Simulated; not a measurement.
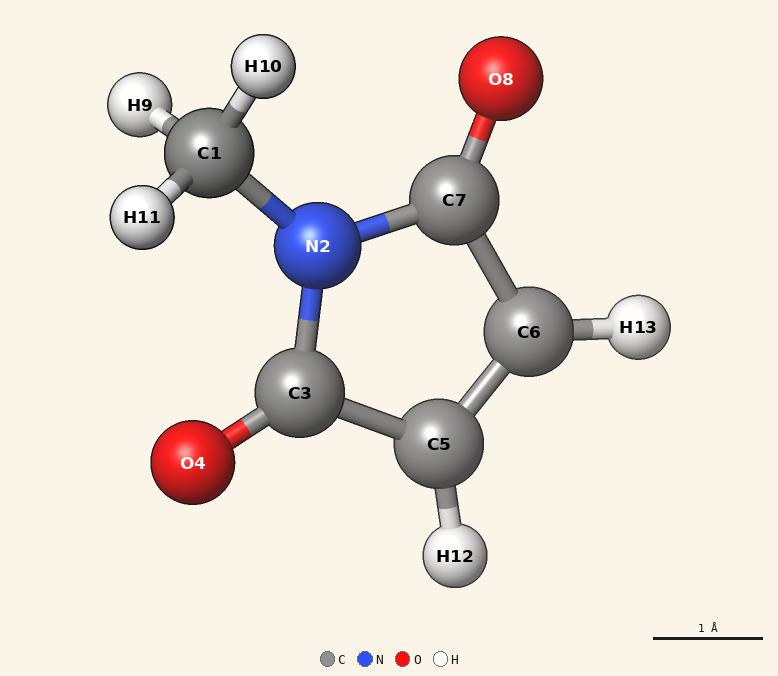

Simulated data, not a measurement (program: the program).

Orthographic view with a scale bar. Charge +1, doublet. Geometry: the geometry of the neutral molecule.

Reconstruct the coordinates (Å) as seen: x to the right, y up, z towards the viewer, origin at the mean of the atomic positions.

```xyz
13
C5H5NO2
C   -1.32   1.13   0.77
N   -0.32   0.27   0.19
C   -0.48  -1.08  -0.06
O   -1.47  -1.72   0.19
C    0.80  -1.55  -0.67
C    1.63  -0.52  -0.76
C    0.94   0.69  -0.21
O    1.37   1.81  -0.12
H   -1.96   1.57   0.00
H   -0.82   1.92   1.32
H   -1.94   0.53   1.44
H    0.95  -2.58  -0.96
H    2.63  -0.48  -1.14
```

Timing: the PBE-D4/def2-TZVPP run behind this (13 atoms in its input) took 22 s on one NVIDIA H100 GPU, with 2 threads of AMD EPYC 7R13. The host and GPU were shared, and the program was a development build.
